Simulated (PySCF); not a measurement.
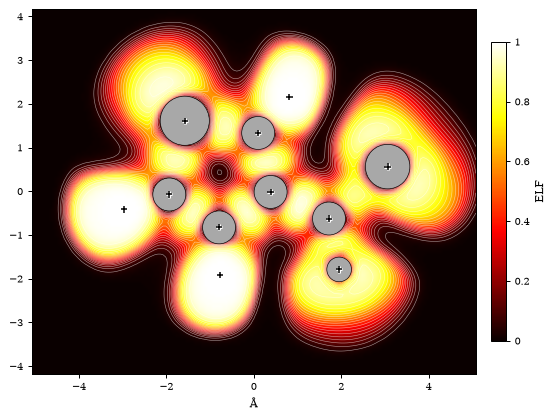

The ELF on a plane through atoms (crosses mark nuclei in the plane; grey discs cover the cores).

Method: CAM-B3LYP/def2-SVPD, SCF density, gas phase (PySCF 2.14.0).

Candidates:
A. C7H12 (SMILES C#CCCC(C)C)
B. C5H3ClOS (SMILES O=C(Cl)c1ccsc1)

Q: Which system is this?

A: Candidate B: C5H3ClOS on the molecular plane, which holds O, C, Cl, S and H. C–O (1.19 Å): the ELF peaks at about 0.85 between the atoms: a multiple bond. C–C (1.36 Å): the ELF peaks at about 0.95 between the atoms; a covalent bond.

Of two timed runs behind this (TDDFT CAM-B3LYP/def2-SVPD), the shorter took 3 min of wall time and the longer 3.4 min, on one thread of Arm Neoverse V2 or Intel Xeon 6975P-C. Shared hosts.
